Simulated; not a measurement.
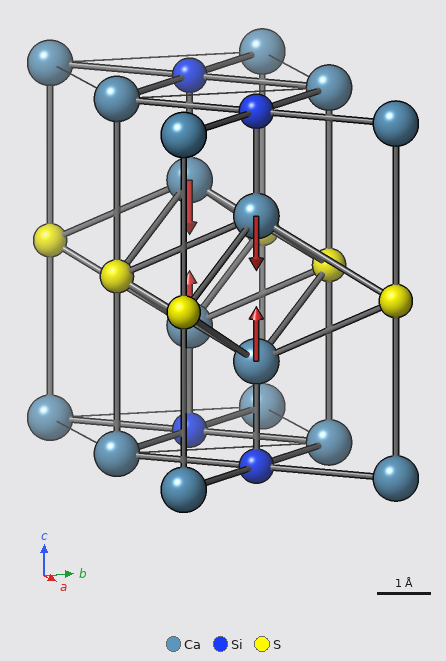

A relaxation of crystalline Ca$_{3}$SiS (a generated structure, set up in P4/mmm) (coarse preliminary run). The starting structure is drawn; red arrows show the displacements (the part carried along by the change of the cell is left out), 5 times their true length.

A ball-and-stick model of the cell of the calculation, repeated 2 × 1 × 1 with one cell outlined, seen slightly off an axis.

Level of theory: DFT PBE, scalar-relativistic, plane waves, PAW. Set-up: plane-wave cutoff 420 eV; k-point mesh 4 × 4 × 4; occupations gaussian; smearing width 0.1 eV; no spin polarisation; cell and atoms relaxed; force threshold 0.04 eV/Å; at most 70 steps.

> Which element moves most?

Calcium: up to 0.21 Å, against 0.00 Å for sulfur.

> What did the optimiser do to the structure, and how much energy did it gain?

The largest moves relative to the cell, 0.21 Å, are those of Ca atoms. S and Si stay in place. The drawn cell changes as follows: a = b 4.202 → 3.991 Å (−5.0 %), c 6.802 → 8.765 Å (+28.9 %); the volume changes by +16.2 %. Among the contacts that change: Ca–S 3.401 → 4.383 Å, Ca–Si 2.009 → 2.802 Å, Ca–Ca 2.785 → 3.162 Å, Ca–Si 2.971 → 2.822 Å. Bond angles that change, for instance: S–Ca–S 129.8° → 121.5°, Si–Ca–S 115.1° → 119.3°, S–Ca–S 79.6° → 76.2°. The space group stays P4/mmm (No. 123). After 9 accepted moves (11 points after the start) the energy has fallen by 1299 meV per atom. The largest force component goes from 11 to 0.0034 eV/Å. Pressure: 19.29 GPa at the start and 0.13 GPa at the end. The SCF was repeated twice at an unchanged geometry on a basis and grid sized afresh for the cell, which shifted the energy by 8.1 meV per atom at most. The run took 32 s on 1 thread of Intel(R) Xeon(R) Platinum 8375C CPU @ 2.90GHz (Ice Lake), with other jobs on the host, peak memory 0.46 GiB.

Limits of the set-up: the k-point mesh may be coarse for a cell with partly filled bands.
